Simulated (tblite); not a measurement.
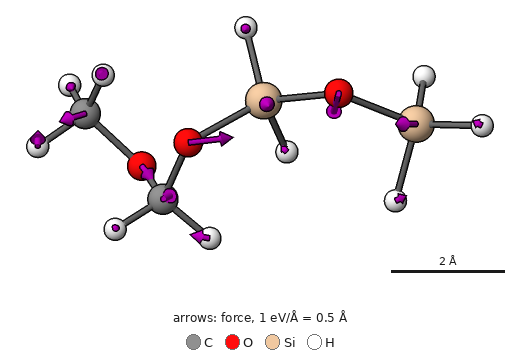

Starting geometry of C₂H₁₀O₃Si₂ with the computed forces as purple arrows. The picture is a ball-and-stick view, seen at a tilt.

Computed with GFN2-xTB geometry optimisation, gas phase in tblite. 

> What follows when this structure is relaxed?

It isn't relaxed: the largest force vector, on an O atom, is 2.57 eV/Å. The final displacements have little in common with the starting forces (cosine between the two patterns 0.27). The largest move after the best rigid fit is that of an H atom, 2.21 Å. Largest moves by element: H 2.21 Å, O 1.57 Å, Si 1.43 Å, C 0.79 Å. Among the contacts that change: Si–Si 2.752 → 3.163 Å, O–Si 1.723 → 1.620 Å, O–Si 1.709 → 1.609 Å, O–Si 1.701 → 1.629 Å. Bond angles that change, for instance: Si–O–Si 106.6° → 156.7°, C–O–Si 108.6° → 125.4°, O–Si–O 112.9° → 104.5°. Among other motions, groups turn about O–Si by about 120°, O–Si by about 110°, O–Si by about 45°. The energy falls by 130.5 kJ/mol in 182 geometry steps.

Cost: the GFN2-xTB geometry optimisation behind this (17 atoms in its input) took 2.2 s (wall time) on one thread of Arm Neoverse N1, with a peak memory of 0.18 GiB. The host was shared with other jobs.
